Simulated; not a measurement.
# Calculations on C₄H₅Br

Part 1: Relaxation

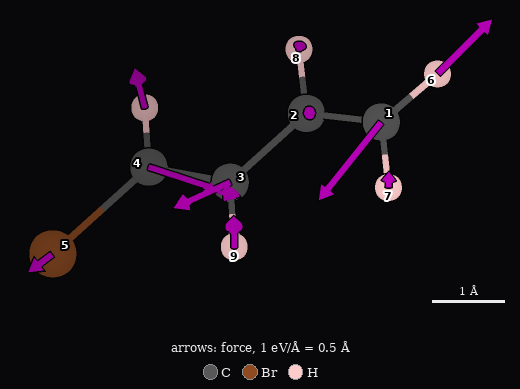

Starting geometry of C4H5Br with the computed forces as purple arrows. A ball-and-stick model, seen at a tilt.

The run was meant to prepare an end point of a later path (torsion) calculation, from a guessed geometry; whether the relaxed structure still is that end point isn't judged here.

Theory: RKS PBE0-D4/def2-SVP.

Input file:
```yaml
crystal:
  periodic: [false, false, false]
  atoms:
    - { symbol: C, position_ang: [-0.6121, -1.3313, 1.251] }
    - { symbol: C, position_ang: [-0.1976, -0.7803, 0.0923] }
    - { symbol: C, position_ang: [0.106, 0.6198, -0.0818] }
    - { symbol: C, position_ang: [0.6795, 1.1376, -1.2174] }
    - { symbol: Br, position_ang: [1.0438, 2.9076, -1.4701] }
    - { symbol: H, position_ang: [-0.8985, -2.3272, 1.3153] }
    - { symbol: H, position_ang: [-0.7914, -0.6738, 2.1269] }
    - { symbol: H, position_ang: [-0.0176, -1.4216, -0.7669] }
    - { symbol: H, position_ang: [0.0013, 1.2874, 0.8337] }
    - { symbol: H, position_ang: [0.7697, 0.5307, -2.0799] }
basis:
  gaussian: { orbitals: def2-SVP }
hamiltonian:
  xc: pbe0
  dispersion: d4
relax:
  f_tol: 0.015
  max_steps: 40
```

Launched with:
```bash
dft run input.yaml --threads 2 --pin off --max-ram 3072MiB --backend cpu --events-out ev --progress --plain --runs-dir out
```

**What follows when this structure is relaxed?**

It isn't relaxed: the largest force vector, on C4, is 3.03 eV/Å. The final displacements follow the starting forces only in part (cosine between the two patterns 0.67). After 6 geometry steps the energy has fallen by 5.27 kcal/mol. Largest force component: 2.9 eV/Å at the start, 0.011 eV/Å at the end. The largest move after the best rigid fit is that of C4, 0.059 Å. Largest moves by element: C 0.059 Å, H 0.041 Å, Br 0.032 Å. Among the contacts that change: C1–H6 1.038 → 1.092 Å, C4–Br5 1.825 → 1.871 Å, C3–H9 1.138 → 1.095 Å, C4–H10 1.058 → 1.093 Å. Bond angles that change, for instance: C3–C4–H10 119.5° → 123.0°, C2–C1–H7 119.1° → 121.4°.

Part 2: Relaxation

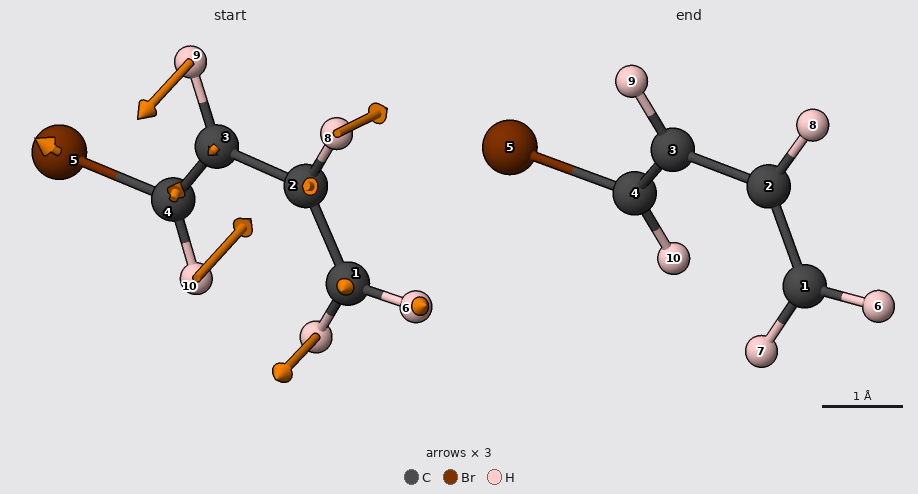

The structure of C$_{4}$H$_{5}$Br before (left) and after (right) a relaxation, at one scale. The orange arrows give the displacements, 3 times their true length.

The picture is a ball-and-stick view, seen from a free direction.

The run was meant to prepare an end point of a later path (torsion) calculation, from a guessed geometry; whether the relaxed structure still is that end point isn't judged here.

Computed with RKS PBE0-D4/def2-SVP.

Input file:
```yaml
crystal:
  periodic: [false, false, false]
  atoms:
    - { symbol: C, position_ang: [-0.6121, -1.3313, 1.251] }
    - { symbol: C, position_ang: [-0.1976, -0.7803, 0.0923] }
    - { symbol: C, position_ang: [0.106, 0.6198, -0.0818] }
    - { symbol: C, position_ang: [-0.14775, 1.5766, 0.87044] }
    - { symbol: Br, position_ang: [0.2555, 3.34627, 0.68298] }
    - { symbol: H, position_ang: [-0.8985, -2.3272, 1.3153] }
    - { symbol: H, position_ang: [-0.7914, -0.6738, 2.1269] }
    - { symbol: H, position_ang: [-0.0176, -1.4216, -0.7669] }
    - { symbol: H, position_ang: [0.42747, 0.95185, -1.1216] }
    - { symbol: H, position_ang: [-0.43391, 1.27979, 1.84531] }
basis:
  gaussian: { orbitals: def2-SVP }
hamiltonian:
  xc: pbe0
  dispersion: d4
relax:
  f_tol: 0.015
  max_steps: 40
```

Run as
```bash
dft run input.yaml --threads 2 --pin off --max-ram 3072MiB --backend cpu --events-out ev --progress --plain --runs-dir out
```

What changed between the two?

Answer. After 10 accepted moves (12 points after the start) the energy has fallen by 0.284 eV. The largest force component goes from 2.6 to 0.0046 eV/Å. The line search rejected the trial steps at points 7, 8 of the run, counted from 0. The atom that moves furthest after the best rigid fit is H10 (0.52 Å). Largest moves by element: H 0.52 Å, Br 0.14 Å, C 0.10 Å. Near-neighbour distances that change, for instance: C1–H6 1.038 → 1.093 Å, C4–Br5 1.825 → 1.873 Å, C3–H9 1.138 → 1.095 Å, C3–C4 1.374 → 1.338 Å. Among the angles between lasting bonds that change: C3–C4–H10 119.5° → 123.3°, C2–C1–H7 119.1° → 121.8°. Among other motions, groups turn about C2–C3 by about 30°. Cost: 38 s on 2 threads of Arm Neoverse V2, on a shared host, peak memory 0.27 GiB.

Part 3: Path

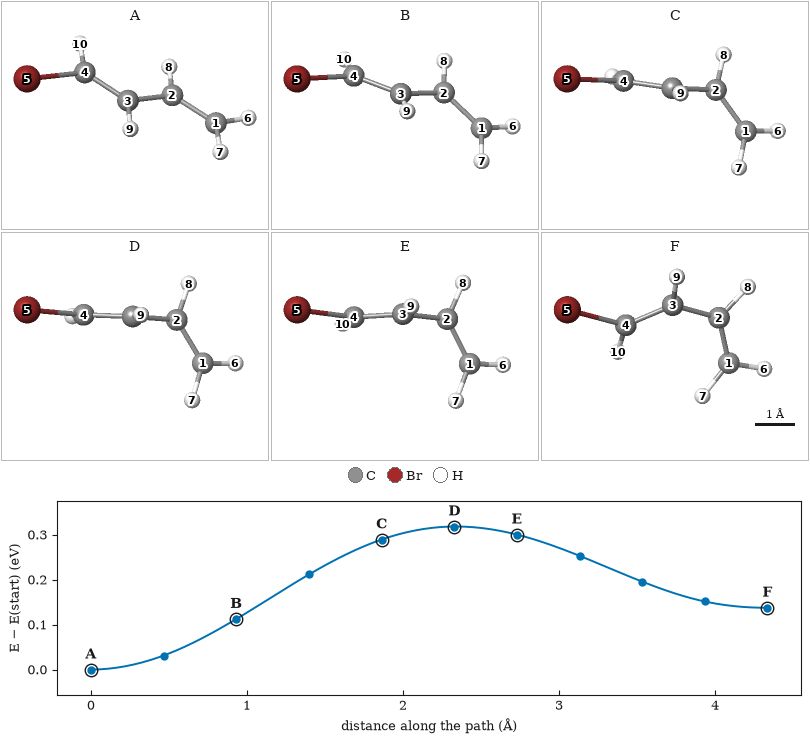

A search for the minimum-energy path of C₄H₅Br by the nudged elastic band. Images are numbered from 0 (start) to 10 (end). Frames A to F are images 0, 2, 4, 5, 6, 10. A ball-and-stick model, seen from a free direction.

Level of theory: RKS PBE0-D4/def2-SVP.

The input:
```yaml
crystal:
  periodic: [false, false, false]
  atoms:
    - { symbol: C, position_ang: [-0.647321, -1.301903, 1.245696] }
    - { symbol: C, position_ang: [-0.177038, -0.775958, 0.105571] }
    - { symbol: C, position_ang: [0.156917, 0.626996, -0.06266] }
    - { symbol: C, position_ang: [0.621645, 1.129104, -1.214754] }
    - { symbol: Br, position_ang: [1.052285, 2.93396, -1.454073] }
    - { symbol: H, position_ang: [-0.886221, -2.364851, 1.324881] }
    - { symbol: H, position_ang: [-0.806666, -0.684249, 2.134811] }
    - { symbol: H, position_ang: [-0.029999, -1.424901, -0.765836] }
    - { symbol: H, position_ang: [0.015599, 1.290429, 0.79733] }
    - { symbol: H, position_ang: [0.783899, 0.520274, -2.107866] }
basis:
  gaussian: { orbitals: def2-SVP }
hamiltonian:
  xc: pbe0
  dispersion: d4
neb:
  order_check: false
  images: 9
  f_tol: 0.03
  max_iterations: 42
  initial_path: idpp
  final_atoms:
    - { symbol: C, position_ang: [-0.93289565, -1.18243915, 0.71423672] }
    - { symbol: C, position_ang: [0.33990301, -0.83956984, 0.47751011] }
    - { symbol: C, position_ang: [0.8000392, 0.44399511, -0.05353613] }
    - { symbol: C, position_ang: [0.09283294, 1.19890022, -0.90269095] }
    - { symbol: Br, position_ang: [0.68182757, 2.86009641, -1.53770867] }
    - { symbol: H, position_ang: [-1.18907716, -2.17561632, 1.09047802] }
    - { symbol: H, position_ang: [-1.7573628, -0.48038525, 0.55768199] }
    - { symbol: H, position_ang: [1.13106566, -1.56225395, 0.70997347] }
    - { symbol: H, position_ang: [1.79524579, 0.78460949, 0.2515074] }
    - { symbol: H, position_ang: [-0.87847856, 0.90156427, -1.30435197] }
```

Command:
```bash
dft run input.yaml --threads 2 --pin off --max-ram 3072MiB --backend cpu --events-out ev --progress --plain --runs-dir out
```

Q: Describe the mechanism and the energy profile.

A: The highest point, image 5, lies 0.32 eV above the start and 0.18 eV above the end; the end is at +0.14 eV relative to the start. The motion is a rotation about the C2–C3 bond by about 150°. No bond forms or breaks between the ends. The band converged in 6 iterations. The largest component of the band force went from 1.2 to 0.017 eV/Å. The climbing image converged on the top of the path. Its vibrational analysis gives one imaginary mode (186i cm⁻¹), as a transition state must have.

Cost: 2.7 min on 2 threads of Arm Neoverse V2 (shared host), peak memory 0.28 GiB.
